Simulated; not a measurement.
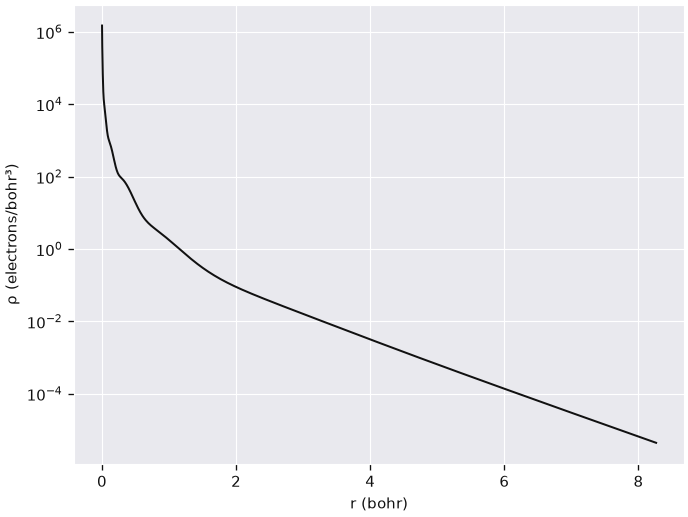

System: the neutral polonium atom, configuration [Xe] 4f14 5d10 6s2 6p4 (high spin). Computed with the in-house radial solver: scalar-relativistic Kohn-Sham, PBE, spin-polarised, spherical densities, point nucleus.

The plot shows the electron density ρ(r) on a logarithmic scale.

### What does the plot show?

The density falls from 1.5×10⁶ electrons/bohr³ at the inner end (r = 0.00060 bohr) to 0.001 at r = 4.72 bohr, a common measure of the size of an atom or ion. The highest occupied orbital, 6p down (⟨r⟩ = 2.86 bohr, −4.92 eV), is also the most diffuse and sets the fall-off far out: over the last part drawn ln ρ falls by 1.5 per bohr, against 2√(−2ε) = 1.2 for the pure exponential. The steps in the slope mark the shells; the radial density has its minima at 0.020, 0.085 and 0.24 bohr.

Time and hardware: the run behind this took 0.25 s of wall time on one thread (processor not recorded).
